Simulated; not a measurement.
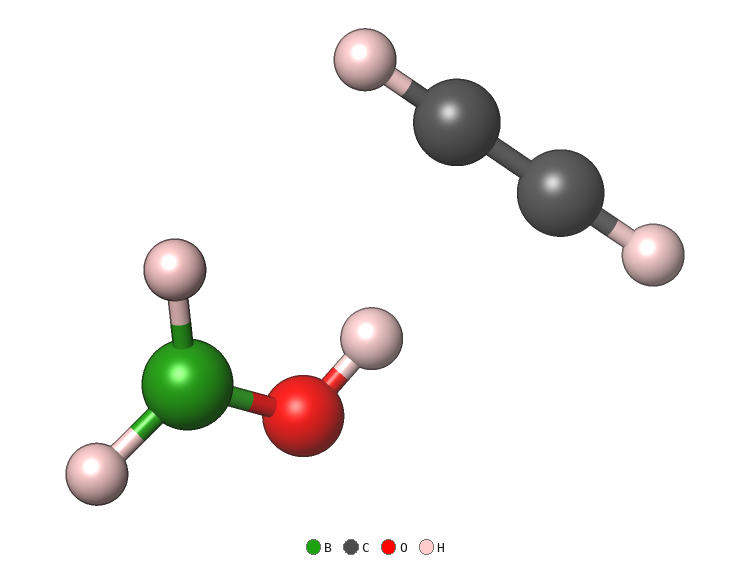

A ball-and-stick model of a molecule.

Computed geometry: PBE-D4/def2-SVP optimisation. No frequency run is at hand to confirm it as a minimum.

Which formula does it have?

Answer. C2H5BO, 9 atoms: 2 carbon, 5 hydrogen, 1 boron and 1 oxygen. Judged by distances it falls into 2 fragments: BH3O, C2H2.

How many atoms are distinct by symmetry?

Answer. 9: 1 B, 1 C, 1 C, 1 O, 1 H, 1 H, 1 H, 1 H, 1 H.

Time and hardware: the calculation behind this (9 atoms in its input) took 42 s (wall time) on 2 threads of Arm Neoverse V1. The host was shared, so the time is rough. The program was a development build.
